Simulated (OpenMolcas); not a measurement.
**H3PO (phosphinous acid) at 4 levels**

Wanted: a comparison of 4 runs (HF/STO-3G, HF/3-21G, PBE0/STO-3G, M06-2X/pcseg-1) of H3PO (phosphinous acid). 

The calculation is run with OpenMolcas 26.06.

5 further runs of the same task are left out: 1 that didn't finish, 4 set aside as unsound or not needed.

## Step 1: The molecule

H3PO: 5 atoms, total charge 0, spin state singlet. SMILES: `OP`. Geometry: relaxed at GFN2-xTB. This is one conformer, not always the lowest.

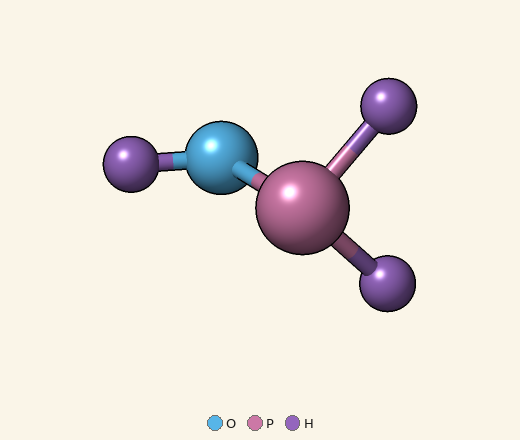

Viewed from a chosen angle; oxygen blue, phosphorus pink, hydrogen purple.

## Step 2: Energy and gradient at HF/STO-3G (run 1)

File input.xyz:

```xyz
5

O      0.326920    -0.538490     0.764510
P      0.075570     0.235390    -0.665060
H      1.103530    -1.099890     0.760040
H     -1.287490    -0.081570    -0.762230
H     -0.218530     1.484560    -0.097260
```

File test.input:

```
>>> EXPORT MOLCAS_PRINT=2
&GATEWAY
BasLib = $CurrDir
Coord = input.xyz
Basis = STO-3G
Group = NoSym
&SEWARD
&SCF
Thresholds = 1e-10 1e-07 1e-07 1e-05
PrOrbitals = 1
&ALASKA
```

The basis set STO-3G is read from a file made from the Basis Set Exchange's data (not shown).

The run is started by

```
$ export MOLCAS_MEM=1860
$ pymolcas test.input > test.log
```

The program printed:

```text
--- Start Module: gateway ---
[...]
--- Stop Module: gateway /rc=_RC_ALL_IS_WELL_ ---
[...]
      Basis functions           17
[...]
--- Start Module: scf ---
[...]
       Convergence after  10 Iterations
[...]
::    Total SCF energy                               -412.4671992025
[...]
      Total spin, S                                     0.0000000000
[...]
      Total electronic charge=   26.000000
      Total            charge=   -0.000000
[...]
      Dipole Moment (debye):
      Origin of the operator (angstrom)=    0.1433   -0.0203   -0.1695
                   X=  7.0343E-01               Y= -2.0927E-01               Z= -7.5034E-01           Total=  1.0496E+00
      Quadrupole Moment (debye*angstrom):
[...]
--- Stop Module: scf /rc=_RC_ALL_IS_WELL_ ---
--- Start Module: alaska ---
[...]
 *              Molecular gradients               *
 **************************************************
  Irreducible representation: a
 ------------------------------------------------------------------------------------------
                              X                       Y                       Z
 ------------------------------------------------------------------------------------------
  O1                2.96221015490494E-02   -2.08791119703378E-03   -4.67796649442462E-02
  P2                1.47450575192534E-02   -2.15229701008113E-02    2.68683836547190E-02
  H3               -2.93679832881399E-02    1.55993933257936E-02    1.34997132130052E-02
  H4               -9.62632834189581E-03    4.90659116063163E-04    1.73457761703344E-03
  H5               -5.37284743826327E-03    7.52082885599448E-03    4.67699045948522E-03
 ------------------------------------------------------------------------------------------
--- Stop Module: alaska /rc=_RC_ALL_IS_WELL_ ---
[...]
```

Run time: 1.6 s. Hardware: 1 thread of Arm Neoverse V2, shared host; peak memory 0.37 GiB.

## Step 3: Energy and forces at HF/3-21G (run 2)

File geom.xyz:

```xyz
5

O      0.326920    -0.538490     0.764510
P      0.075570     0.235390    -0.665060
H      1.103530    -1.099890     0.760040
H     -1.287490    -0.081570    -0.762230
H     -0.218530     1.484560    -0.097260
```

File mol.input:

```
&gateway
baslib = $CurrDir
coord = geom.xyz
basis = 3-21G
group = NoSym
&seward
&scf
thresholds = 1e-10 1e-07 1e-07 1e-05
prorbitals = 1
&alaska
```

The basis set 3-21G is read from a file made from the Basis Set Exchange's data (not shown).

The run is started by

```
$ export MOLCAS_MEM=1860
$ pymolcas mol.input > mol.log
```

The program printed:

```text
--- Start Module: gateway ---
[...]
--- Stop Module: gateway /rc=_RC_ALL_IS_WELL_ ---
[...]
      Basis functions           28
[...]
--- Start Module: scf ---
[...]
       Convergence after  12 Iterations
[...]
::    Total SCF energy                               -415.1495263377
[...]
      Total spin, S                                     0.0000000000
[...]
      Total electronic charge=   26.000000
      Total            charge=   -0.000000
[...]
      Dipole Moment (debye):
      Origin of the operator (angstrom)=    0.1433   -0.0203   -0.1695
                   X=  8.3341E-01               Y= -2.6944E-01               Z= -8.6078E-01           Total=  1.2280E+00
      Quadrupole Moment (debye*angstrom):
[...]
--- Stop Module: scf /rc=_RC_ALL_IS_WELL_ ---
--- Start Module: alaska ---
[...]
 *              Molecular gradients               *
 **************************************************
  Irreducible representation: a
 ------------------------------------------------------------------------------------------
                              X                       Y                       Z
 ------------------------------------------------------------------------------------------
  O1               -1.57107175086512E-02    2.52096108605624E-02   -3.41697890480237E-02
  P2                1.46033116489535E-02   -2.09061751583968E-02    2.48959193564584E-02
  H3               -4.23311234407953E-03    5.37311409824248E-03   -5.96657976009438E-03
  H4                8.06941782097104E-03    2.67700734604120E-03    1.08718011451180E-02
  H5               -2.72889961719214E-03   -1.23535571464570E-02    4.36864830655015E-03
 ------------------------------------------------------------------------------------------
--- Stop Module: alaska /rc=_RC_ALL_IS_WELL_ ---
[...]
```

Wall time 1.8 s (1 thread of Arm Neoverse V2, shared host); peak memory 0.37 GiB.

Run 3 isn't shown in full; the table further down has it.

## Step 4: Energy and gradient at M06-2X/pcseg-1 (run 4)

File coord.xyz:

```xyz
5

O      0.326920    -0.538490     0.764510
P      0.075570     0.235390    -0.665060
H      1.103530    -1.099890     0.760040
H     -1.287490    -0.081570    -0.762230
H     -0.218530     1.484560    -0.097260
```

File mol.input:

```
&gateway
  baslib
  $CurrDir
  coord
  coord.xyz
  basis
  pcseg-1
  group
  NoSym

&seward
  gridinput
  Grid=UltraFine
  End of Grid

&scf
  ksdft
  M062X
  thresholds
  1e-10 1e-07 1e-07 1e-05
  prorbitals
  1 1

&alaska
```

The basis set pcseg-1 is read from a file made from the Basis Set Exchange's data (not shown).

The run is started by

```
$ export MOLCAS_MEM=1860
$ pymolcas mol.input > mol.log
```

The program printed:

```text
--- Start Module: gateway ---
[...]
--- Stop Module: gateway /rc=_RC_ALL_IS_WELL_ ---
[...]
      Basis functions           47
[...]
--- Start Module: scf ---
[...]
       Convergence after  13 Iterations
[...]
::    Total KS-DFT energy                            -418.2839439002
[...]
      Total spin, S                                     0.0000000000
[...]
      Total electronic charge=   26.000000
      Total            charge=   -0.000000
[...]
      Dipole Moment (debye):
      Origin of the operator (angstrom)=    0.1433   -0.0203   -0.1695
                   X=  6.2315E-01               Y= -2.8637E-01               Z= -4.5623E-01           Total=  8.2369E-01
      Quadrupole Moment (debye*angstrom):
[...]
--- Stop Module: scf /rc=_RC_ALL_IS_WELL_ ---
[...]
--- Start Module: alaska ---
[...]
 *              Molecular gradients               *
 **************************************************
  Irreducible representation: a
 ------------------------------------------------------------------------------------------
                              X                       Y                       Z
 ------------------------------------------------------------------------------------------
  O1               -5.87912026835502E-04    9.36295722232128E-03   -2.06655709067718E-02
  P2               -2.48108623015408E-03   -4.16134842305693E-03    1.13633710131200E-02
  H3               -5.84909207673423E-03    2.57386198968002E-03    2.88160381660241E-03
  H4                8.76812005820460E-03    1.50860498817307E-03    5.44681635396538E-03
  H5                1.49970275516997E-04   -9.28407577708734E-03    9.73779723068890E-04
 ------------------------------------------------------------------------------------------
--- Stop Module: alaska /rc=_RC_ALL_IS_WELL_ ---
[...]
```

Run time: 12 s. Hardware: 1 thread of Arm Neoverse V2, shared host; peak memory 0.38 GiB.

## Step 5: The series

```csv
run,level,integration grid,energy (Eh),dipole moment (D),HOMO energy (eV),LUMO energy (eV),wall time
1,HF/STO-3G,–,-412.467199,1.05,-7.60,12.30,1.6 s
2,HF/3-21G,–,-415.149526,1.23,-10.21,4.28,1.8 s
3,PBE0/STO-3G,UltraFine,-413.220194,0.84,-3.94,6.90,4.5 s
4,M06-2X/pcseg-1,UltraFine,-418.283944,0.82,-8.47,0.69,12 s
```

## Step 6: Summary of results

```
                       quantity          value
            run 4: total energy  -418.28394 Eh
           run 4: dipole moment         0.82 D
             run 4: HOMO energy       -8.47 eV
             run 4: LUMO energy        0.69 eV
           run 4: HOMO–LUMO gap        9.16 eV
run 4: largest force on an atom     1.167 eV/Å
```

What this shows: The dipole moment (its size) runs from 0.82 D (M06-2X/pcseg-1) to 1.23 D (HF/3-21G). The two ends differ in method and basis. The HOMO–LUMO gap runs from 9.16 eV (M06-2X/pcseg-1) to 19.90 eV (HF/STO-3G). Totals of different functionals can't be ranked against each other. In runs 1, 3 the basis is minimal, so the values are rough. All runs together took 20 s, the longest 12 s.
